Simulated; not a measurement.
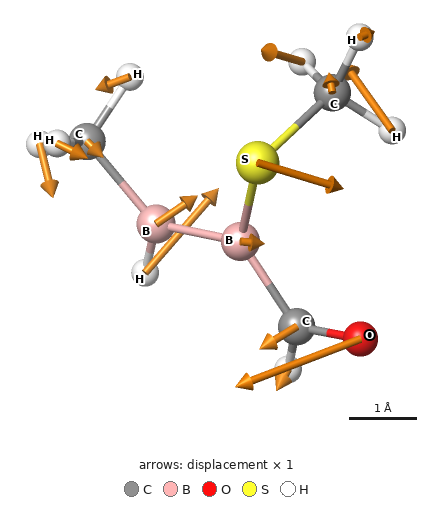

A relaxation of C₃H₈B₂OS. The starting structure is drawn; orange arrows show the displacements, at their true length. The two geometries are superimposed by the best rigid fit.

The picture is a ball-and-stick view, seen at a tilt.

The run prepares the start of a later molecular dynamics calculation, from a guessed geometry.

Method: UKS B3LYP-D4/STO-3G. Set-up: collinear spin; force threshold 0.02 eV/Å; at most 40 steps.

### What did the optimiser do to the structure, and how much energy did it gain?

The energy falls by 2.343 eV in 33 accepted moves (39 points after the start). Largest force component: 5.3 eV/Å at the start, 0.012 eV/Å at the end. The line search rejected the trial steps at points 20, 22, 28, 31, 35, 38 of the run. The atom that moves furthest after the best rigid fit is the O atom (2.11 Å). By element the largest moves are O 2.11 Å, H 1.73 Å, S 1.48 Å, B 0.78 Å, C 0.70 Å. Some distances before and after: B–S 1.909 → 1.751 Å, C–H 1.170 → 1.102 Å, C–H 1.068 → 1.134 Å, B–C 1.544 → 1.607 Å. Among the angles between lasting bonds that change: B–S–C 93.2° → 102.5°, H–C–H 113.0° → 105.7°, B–C–H 109.2° → 115.2°. Groups turn about B–S by about 90°, B–B by about 85°, B–C by about 70°.

Limits of the set-up: STO-3G is a minimal basis, so the numbers are rough.

Run time: the B3LYP-D4/STO-3G relaxation behind this (15 atoms in its input) took 4.7 min (wall time) on one thread of Arm Neoverse V1. Command: `dft run input.yaml --threads 1 --pin off --max-ram 2048MiB --backend cpu --events-out ev --progress --plain --runs-dir out`. The host was shared with other jobs. The program was a development build.
